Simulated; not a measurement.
## Molecular dynamics, with input and output: SiH5F (part 1 of 3)

The run: molecular dynamics of SiH5F. Method and program: RKS CAM-B3LYP/def2-SVP.

It belongs to a series of runs on one base structure; here: dynamics from the highest image of the converged band.

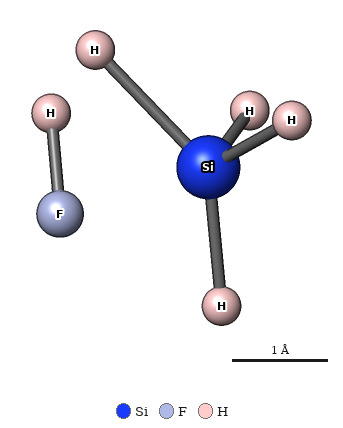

*The input geometry (ball-and-stick view, seen at a tilt).*

Bond lengths as drawn: F–H 1.15 Å and H–Si 1.48 to 1.71 Å.

### Input file
```yaml
crystal:
  periodic: [false, false, false]
  atoms:
    - { symbol: Si, position_ang: [-0.145902, -0.040766, -0.027291] }
    - { symbol: F, position_ang: [-0.259389, 0.503787, 1.837318] }
    - { symbol: H, position_ang: [1.301253, -0.242368, 0.25059] }
    - { symbol: H, position_ang: [-0.435848, 1.25536, -0.677276] }
    - { symbol: H, position_ang: [-0.460225, -1.15078, -0.978184] }
    - { symbol: H, position_ang: [-1.683433, -0.384664, 0.649581] }
    - { symbol: H, position_ang: [-1.250756, 0.059432, 1.456763] }
basis:
  gaussian: { orbitals: def2-SVP }
hamiltonian:
  xc: cam_b3lyp
md:
  timestep: 0.5
  n_steps: 200
  ensemble: nve
  temperature: 300.0
  initial_velocities: maxwell_boltzmann
  seed: 11124
```

Run as:
```bash
dft run input.yaml --threads 1 --pin off --max-ram 2048MiB --backend cpu --events-out ev --progress --plain --runs-dir out
```

### The program's output
```
Engine: dft, aarch64-unknown-linux-gnu
Functional definition: CAM-B3LYP
  parameter alpha = 0.19
  parameter beta = 0.46
  parameter omega = 0.33/bohr
  parameter ac = 0.81
  exchange = (1 - alpha - beta)*b88_x + beta*b88_x_sr(omega) + alpha*exact_x + beta*exact_x_lr(omega)
  correlation = (1 - ac)*vwn5_c + ac*lyp_c
591 factors; integrals over basis functions are off by at most 5.7e-4 eV
225 factors; integrals over basis functions are off by at most 9.1e-7 eV
mean field evaluation 1: about -10667.5082 eV, gradient 2.7e1 eV
mean field evaluation 2: about -10666.5076 eV, gradient 3.9e1 eV
mean field evaluation 4: about -10668.6731 eV, gradient 2.9e-1 eV
mean field evaluation 8: about -10668.6755 eV, gradient 1.6e-3 eV
mean field -10668.67546239 eV, -392.0665917548 hartree, gradient 6.5e-5 eV, S^2 0.000000; 0 other end points of the search recorded, 0 dependent functions left out
the calculation of the forces begins
reference -10668.67556436 eV, -392.0665955023 hartree; 14, 14 occupied and 43, 43 virtual orbitals, 591 factors
md step     0: t =     0.00 fs  T =   300.0 K  F+E_penalty+E_count = -10668.67546239 eV  E_kin = 0.193890 eV  conserved = -10668.48157239 eV  (20 SCF iters)
these checks for a lower state are left out or cut short: starts, cluster_reference, orbital_swaps, neighbouring_geometries, increment
591 factors; integrals over basis functions are off by at most 5.6e-4 eV
225 factors; integrals over basis functions are off by at most 9.0e-7 eV
mean field evaluation 16: about -10668.6740 eV, gradient 1.4e-5 eV
mean field -10668.67396157 eV, -392.0665366007 hartree, gradient 1.5e-5 eV, S^2 0.000000; 0 other end points of the search recorded, 0 dependent functions left out
the calculation of the forces begins
reference -10668.67406315 eV, -392.0665403338 hartree; 14, 14 occupied and 43, 43 virtual orbitals, 591 factors
md step     1: t =     0.50 fs  T =   297.7 K  F+E_penalty+E_count = -10668.67396157 eV  E_kin = 0.192385 eV  conserved = -10668.48157640 eV  (22 SCF iters)
[... from here on the SCF iterations and repeated set-up lines of each step are left out, up to the last step ...]
md step     2: t =     1.00 fs  T =   289.6 K  F+E_penalty+E_count = -10668.66871163 eV  E_kin = 0.187153 eV  conserved = -10668.48155873 eV  (22 SCF iters)
md step     3: t =     1.50 fs  T =   276.2 K  F+E_penalty+E_count = -10668.66005513 eV  E_kin = 0.178536 eV  conserved = -10668.48151914 eV  (22 SCF iters)
md step     4: t =     2.00 fs  T =   258.7 K  F+E_penalty+E_count = -10668.64867403 eV  E_kin = 0.167212 eV  conserved = -10668.48146217 eV  (22 SCF iters)
md step     5: t =     2.50 fs  T =   238.5 K  F+E_penalty+E_count = -10668.63552101 eV  E_kin = 0.154127 eV  conserved = -10668.48139434 eV  (22 SCF iters)
md step     6: t =     3.00 fs  T =   217.2 K  F+E_penalty+E_count = -10668.62170555 eV  E_kin = 0.140380 eV  conserved = -10668.48132560 eV  (22 SCF iters)
md step     7: t =     3.50 fs  T =   196.6 K  F+E_penalty+E_count = -10668.60834003 eV  E_kin = 0.127074 eV  conserved = -10668.48126632 eV  (22 SCF iters)
md step     8: t =     4.00 fs  T =   178.2 K  F+E_penalty+E_count = -10668.59637741 eV  E_kin = 0.115152 eV  conserved = -10668.48122543 eV  (23 SCF iters)
md step     9: t =     4.50 fs  T =   162.9 K  F+E_penalty+E_count = -10668.58647340 eV  E_kin = 0.105265 eV  conserved = -10668.48120813 eV  (23 SCF iters)
md step    10: t =     5.00 fs  T =   151.2 K  F+E_penalty+E_count = -10668.57890663 eV  E_kin = 0.097692 eV  conserved = -10668.48121457 eV  (23 SCF iters)
md step    11: t =     5.50 fs  T =   142.9 K  F+E_penalty+E_count = -10668.57357731 eV  E_kin = 0.092337 eV  conserved = -10668.48123993 eV  (23 SCF iters)
md step    12: t =     6.00 fs  T =   137.4 K  F+E_penalty+E_count = -10668.57008271 eV  E_kin = 0.088807 eV  conserved = -10668.48127587 eV  (21 SCF iters)
md step    13: t =     6.50 fs  T =   133.9 K  F+E_penalty+E_count = -10668.56784693 eV  E_kin = 0.086534 eV  conserved = -10668.48131291 eV  (23 SCF iters)
md step    14: t =     7.00 fs  T =   131.4 K  F+E_penalty+E_count = -10668.56627003 eV  E_kin = 0.084928 eV  conserved = -10668.48134252 eV  (23 SCF iters)
md step    15: t =     7.50 fs  T =   129.2 K  F+E_penalty+E_count = -10668.56486268 eV  E_kin = 0.083504 eV  conserved = -10668.48135871 eV  (23 SCF iters)
md step    16: t =     8.00 fs  T =   126.9 K  F+E_penalty+E_count = -10668.56334251 eV  E_kin = 0.081984 eV  conserved = -10668.48135810 eV  (23 SCF iters)
md step    17: t =     8.50 fs  T =   124.3 K  F+E_penalty+E_count = -10668.56168531 eV  E_kin = 0.080344 eV  conserved = -10668.48134137 eV  (22 SCF iters)
md step    18: t =     9.00 fs  T =   122.0 K  F+E_penalty+E_count = -10668.56012746 eV  E_kin = 0.078817 eV  conserved = -10668.48131020 eV  (23 SCF iters)
md step    19: t =     9.50 fs  T =   120.5 K  F+E_penalty+E_count = -10668.55913675 eV  E_kin = 0.077869 eV  conserved = -10668.48126813 eV  (23 SCF iters)
md step    20: t =    10.00 fs  T =   120.9 K  F+E_penalty+E_count = -10668.55935717 eV  E_kin = 0.078138 eV  conserved = -10668.48121948 eV  (23 SCF iters)
md step    21: t =    10.50 fs  T =   124.4 K  F+E_penalty+E_count = -10668.56154144 eV  E_kin = 0.080372 eV  conserved = -10668.48116924 eV  (23 SCF iters)
md step    22: t =    11.00 fs  T =   132.1 K  F+E_penalty+E_count = -10668.56647819 eV  E_kin = 0.085358 eV  conserved = -10668.48112060 eV  (22 SCF iters)
md step    23: t =    11.50 fs  T =   145.2 K  F+E_penalty+E_count = -10668.57492912 eV  E_kin = 0.093851 eV  conserved = -10668.48107762 eV  (22 SCF iters)
md step    24: t =    12.00 fs  T =   164.8 K  F+E_penalty+E_count = -10668.58757215 eV  E_kin = 0.106530 eV  conserved = -10668.48104220 eV  (22 SCF iters)
md step    25: t =    12.50 fs  T =   191.8 K  F+E_penalty+E_count = -10668.60496533 eV  E_kin = 0.123948 eV  conserved = -10668.48101763 eV  (22 SCF iters)
md step    26: t =    13.00 fs  T =   226.7 K  F+E_penalty+E_count = -10668.62751509 eV  E_kin = 0.146509 eV  conserved = -10668.48100577 eV  (22 SCF iters)
md step    27: t =    13.50 fs  T =   269.9 K  F+E_penalty+E_count = -10668.65544780 eV  E_kin = 0.174436 eV  conserved = -10668.48101141 eV  (22 SCF iters)
md step    28: t =    14.00 fs  T =   321.4 K  F+E_penalty+E_count = -10668.68874750 eV  E_kin = 0.207701 eV  conserved = -10668.48104601 eV  (22 SCF iters)
md step    29: t =    14.50 fs  T =   380.4 K  F+E_penalty+E_count = -10668.72701061 eV  E_kin = 0.245880 eV  conserved = -10668.48113088 eV  (22 SCF iters)
md step    30: t =    15.00 fs  T =   445.4 K  F+E_penalty+E_count = -10668.76915824 eV  E_kin = 0.287855 eV  conserved = -10668.48130279 eV  (22 SCF iters)
md step    31: t =    15.50 fs  T =   512.7 K  F+E_penalty+E_count = -10668.81295238 eV  E_kin = 0.331341 eV  conserved = -10668.48161125 eV  (22 SCF iters)
md step    32: t =    16.00 fs  T =   576.0 K  F+E_penalty+E_count = -10668.85437835 eV  E_kin = 0.372283 eV  conserved = -10668.48209520 eV  (22 SCF iters)
md step    33: t =    16.50 fs  T =   626.0 K  F+E_penalty+E_count = -10668.88727631 eV  E_kin = 0.404561 eV  conserved = -10668.48271578 eV  (22 SCF iters)
md step    34: t =    17.00 fs  T =   651.4 K  F+E_penalty+E_count = -10668.90422316 eV  E_kin = 0.420980 eV  conserved = -10668.48324329 eV  (22 SCF iters)
md step    35: t =    17.50 fs  T =   645.2 K  F+E_penalty+E_count = -10668.90018088 eV  E_kin = 0.416982 eV  conserved = -10668.48319936 eV  (22 SCF iters)
md step    36: t =    18.00 fs  T =   614.5 K  F+E_penalty+E_count = -10668.87926354 eV  E_kin = 0.397121 eV  conserved = -10668.48214290 eV  (22 SCF iters)
md step    37: t =    18.50 fs  T =   587.3 K  F+E_penalty+E_count = -10668.85996544 eV  E_kin = 0.379548 eV  conserved = -10668.48041744 eV  (21 SCF iters)
md step    38: t =    19.00 fs  T =   602.3 K  F+E_penalty+E_count = -10668.86872070 eV  E_kin = 0.389264 eV  conserved = -10668.47945657 eV  (22 SCF iters)
md step    39: t =    19.50 fs  T =   679.1 K  F+E_penalty+E_count = -10668.91930637 eV  E_kin = 0.438895 eV  conserved = -10668.48041143 eV  (22 SCF iters)
md step    40: t =    20.00 fs  T =   796.6 K  F+E_penalty+E_count = -10668.99743199 eV  E_kin = 0.514855 eV  conserved = -10668.48257654 eV  (22 SCF iters)
md step    41: t =    20.50 fs  T =   907.6 K  F+E_penalty+E_count = -10669.07080211 eV  E_kin = 0.586562 eV  conserved = -10668.48423988 eV  (22 SCF iters)
md step    42: t =    21.00 fs  T =   973.2 K  F+E_penalty+E_count = -10669.11348920 eV  E_kin = 0.628951 eV  conserved = -10668.48453865 eV  (22 SCF iters)
md step    43: t =    21.50 fs  T =   983.6 K  F+E_penalty+E_count = -10669.11945504 eV  E_kin = 0.635701 eV  conserved = -10668.48375443 eV  (22 SCF iters)
md step    44: t =    22.00 fs  T =   954.7 K  F+E_penalty+E_count = -10669.09958031 eV  E_kin = 0.617042 eV  conserved = -10668.48253830 eV  (22 SCF iters)
md step    45: t =    22.50 fs  T =   914.2 K  F+E_penalty+E_count = -10669.07225670 eV  E_kin = 0.590878 eV  conserved = -10668.48137884 eV  (22 SCF iters)
md step    46: t =    23.00 fs  T =   889.8 K  F+E_penalty+E_count = -10669.05563565 eV  E_kin = 0.575104 eV  conserved = -10668.48053126 eV  (22 SCF iters)
md step    47: t =    23.50 fs  T =   902.2 K  F+E_penalty+E_count = -10669.06322887 eV  E_kin = 0.583112 eV  conserved = -10668.48011711 eV  (22 SCF iters)
md step    48: t =    24.00 fs  T =   961.6 K  F+E_penalty+E_count = -10669.10167219 eV  E_kin = 0.621456 eV  conserved = -10668.48021641 eV  (22 SCF iters)
md step    49: t =    24.50 fs  T =  1065.2 K  F+E_penalty+E_count = -10669.16935226 eV  E_kin = 0.688453 eV  conserved = -10668.48089903 eV  (22 SCF iters)
md step    50: t =    25.00 fs  T =  1196.4 K  F+E_penalty+E_count = -10669.25544353 eV  E_kin = 0.773261 eV  conserved = -10668.48218261 eV  (22 SCF iters)
md step    51: t =    25.50 fs  T =  1324.8 K  F+E_penalty+E_count = -10669.34010694 eV  E_kin = 0.856234 eV  conserved = -10668.48387305 eV  (22 SCF iters)
md step    52: t =    26.00 fs  T =  1412.6 K  F+E_penalty+E_count = -10669.39828207 eV  E_kin = 0.912977 eV  conserved = -10668.48530459 eV  (22 SCF iters)
md step    53: t =    26.50 fs  T =  1431.7 K  F+E_penalty+E_count = -10669.41059681 eV  E_kin = 0.925326 eV  conserved = -10668.48527034 eV  (22 SCF iters)
md step    54: t =    27.00 fs  T =  1389.6 K  F+E_penalty+E_count = -10669.38100524 eV  E_kin = 0.898073 eV  conserved = -10668.48293239 eV  (22 SCF iters)
md step    55: t =    27.50 fs  T =  1341.2 K  F+E_penalty+E_count = -10669.34654114 eV  E_kin = 0.866845 eV  conserved = -10668.47969652 eV  (22 SCF iters)
md step    56: t =    28.00 fs  T =  1355.0 K  F+E_penalty+E_count = -10669.35463177 eV  E_kin = 0.875735 eV  conserved = -10668.47889718 eV  (22 SCF iters)
md step    57: t =    28.50 fs  T =  1446.9 K  F+E_penalty+E_count = -10669.41663488 eV  E_kin = 0.935143 eV  conserved = -10668.48149210 eV  (21 SCF iters)
md step    58: t =    29.00 fs  T =  1563.4 K  F+E_penalty+E_count = -10669.49500833 eV  E_kin = 1.010424 eV  conserved = -10668.48458392 eV  (22 SCF iters)
md step    59: t =    29.50 fs  T =  1635.8 K  F+E_penalty+E_count = -10669.54281686 eV  E_kin = 1.057206 eV  conserved = -10668.48561087 eV  (22 SCF iters)
md step    60: t =    30.00 fs  T =  1635.3 K  F+E_penalty+E_count = -10669.54155952 eV  E_kin = 1.056914 eV  conserved = -10668.48464517 eV  (22 SCF iters)
md step    61: t =    30.50 fs  T =  1578.6 K  F+E_penalty+E_count = -10669.50315044 eV  E_kin = 1.020233 eV  conserved = -10668.48291727 eV  (22 SCF iters)
md step    62: t =    31.00 fs  T =  1503.3 K  F+E_penalty+E_count = -10669.45292702 eV  E_kin = 0.971578 eV  conserved = -10668.48134891 eV  (22 SCF iters)
md step    63: t =    31.50 fs  T =  1446.5 K  F+E_penalty+E_count = -10669.41517373 eV  E_kin = 0.934857 eV  conserved = -10668.48031662 eV  (22 SCF iters)
md step    64: t =    32.00 fs  T =  1433.5 K  F+E_penalty+E_count = -10669.40637234 eV  E_kin = 0.926469 eV  conserved = -10668.47990293 eV  (22 SCF iters)
md step    65: t =    32.50 fs  T =  1474.7 K  F+E_penalty+E_count = -10669.43322435 eV  E_kin = 0.953108 eV  conserved = -10668.48011666 eV  (22 SCF iters)
md step    66: t =    33.00 fs  T =  1564.7 K  F+E_penalty+E_count = -10669.49224768 eV  E_kin = 1.011273 eV  conserved = -10668.48097481 eV  (22 SCF iters)
md step    67: t =    33.50 fs  T =  1682.2 K  F+E_penalty+E_count = -10669.56968264 eV  E_kin = 1.087231 eV  conserved = -10668.48245178 eV  (22 SCF iters)
md step    68: t =    34.00 fs  T =  1792.1 K  F+E_penalty+E_count = -10669.64252243 eV  E_kin = 1.158243 eV  conserved = -10668.48427940 eV  (22 SCF iters)
md step    69: t =    34.50 fs  T =  1853.6 K  F+E_penalty+E_count = -10669.68366022 eV  E_kin = 1.198014 eV  conserved = -10668.48564641 eV  (22 SCF iters)
md step    70: t =    35.00 fs  T =  1841.0 K  F+E_penalty+E_count = -10669.67507054 eV  E_kin = 1.189860 eV  conserved = -10668.48521079 eV  (22 SCF iters)
md step    71: t =    35.50 fs  T =  1771.2 K  F+E_penalty+E_count = -10669.62708176 eV  E_kin = 1.144747 eV  conserved = -10668.48233473 eV  (22 SCF iters)
md step    72: t =    36.00 fs  T =  1710.5 K  F+E_penalty+E_count = -10669.58458095 eV  E_kin = 1.105494 eV  conserved = -10668.47908727 eV  (22 SCF iters)
md step    73: t =    36.50 fs  T =  1726.7 K  F+E_penalty+E_count = -10669.59500732 eV  E_kin = 1.115994 eV  conserved = -10668.47901336 eV  (22 SCF iters)
md step    74: t =    37.00 fs  T =  1821.6 K  F+E_penalty+E_count = -10669.65947722 eV  E_kin = 1.177293 eV  conserved = -10668.48218373 eV  (22 SCF iters)
md step    75: t =    37.50 fs  T =  1929.1 K  F+E_penalty+E_count = -10669.73184145 eV  E_kin = 1.246761 eV  conserved = -10668.48508072 eV  (22 SCF iters)
md step    76: t =    38.00 fs  T =  1982.9 K  F+E_penalty+E_count = -10669.76709821 eV  E_kin = 1.281547 eV  conserved = -10668.48555119 eV  (22 SCF iters)
md step    77: t =    38.50 fs  T =  1965.5 K  F+E_penalty+E_count = -10669.75447463 eV  E_kin = 1.270279 eV  conserved = -10668.48419531 eV  (21 SCF iters)
md step    78: t =    39.00 fs  T =  1902.3 K  F+E_penalty+E_count = -10669.71182208 eV  E_kin = 1.229446 eV  conserved = -10668.48237575 eV  (22 SCF iters)
md step    79: t =    39.50 fs  T =  1833.8 K  F+E_penalty+E_count = -10669.66610137 eV  E_kin = 1.185171 eV  conserved = -10668.48093073 eV  (22 SCF iters)
md step    80: t =    40.00 fs  T =  1794.3 K  F+E_penalty+E_count = -10669.63981480 eV  E_kin = 1.159679 eV  conserved = -10668.48013550 eV  (22 SCF iters)
md step    81: t =    40.50 fs  T =  1803.7 K  F+E_penalty+E_count = -10669.64573087 eV  E_kin = 1.165722 eV  conserved = -10668.48000892 eV  (22 SCF iters)
md step    82: t =    41.00 fs  T =  1865.1 K  F+E_penalty+E_count = -10669.68594293 eV  E_kin = 1.205418 eV  conserved = -10668.48052494 eV  (22 SCF iters)
md step    83: t =    41.50 fs  T =  1965.7 K  F+E_penalty+E_count = -10669.75210556 eV  E_kin = 1.270434 eV  conserved = -10668.48167110 eV  (22 SCF iters)
md step    84: t =    42.00 fs  T =  2077.3 K  F+E_penalty+E_count = -10669.82594652 eV  E_kin = 1.342591 eV  conserved = -10668.48335580 eV  (25 SCF iters)
md step    85: t =    42.50 fs  T =  2160.5 K  F+E_penalty+E_count = -10669.88149798 eV  E_kin = 1.396346 eV  conserved = -10668.48515155 eV  (24 SCF iters)
md step    86: t =    43.00 fs  T =  2176.6 K  F+E_penalty+E_count = -10669.89277031 eV  E_kin = 1.406762 eV  conserved = -10668.48600862 eV  (22 SCF iters)
md step    87: t =    43.50 fs  T =  2112.9 K  F+E_penalty+E_count = -10669.85016911 eV  E_kin = 1.365590 eV  conserved = -10668.48457926 eV  (22 SCF iters)
md step    88: t =    44.00 fs  T =  2008.0 K  F+E_penalty+E_count = -10669.77877867 eV  E_kin = 1.297773 eV  conserved = -10668.48100569 eV  (22 SCF iters)
md step    89: t =    44.50 fs  T =  1940.7 K  F+E_penalty+E_count = -10669.73269728 eV  E_kin = 1.254276 eV  conserved = -10668.47842131 eV  (22 SCF iters)
md step    90: t =    45.00 fs  T =  1964.3 K  F+E_penalty+E_count = -10669.74929694 eV  E_kin = 1.269527 eV  conserved = -10668.47976979 eV  (22 SCF iters)
```

Cost: the CAM-B3LYP/def2-SVP dynamics run behind this (7 atoms in its input) took 3.2 min of wall time on one thread of Arm Neoverse V2, with a peak memory of 0.1 GiB. The host was shared, and the program was a development build.
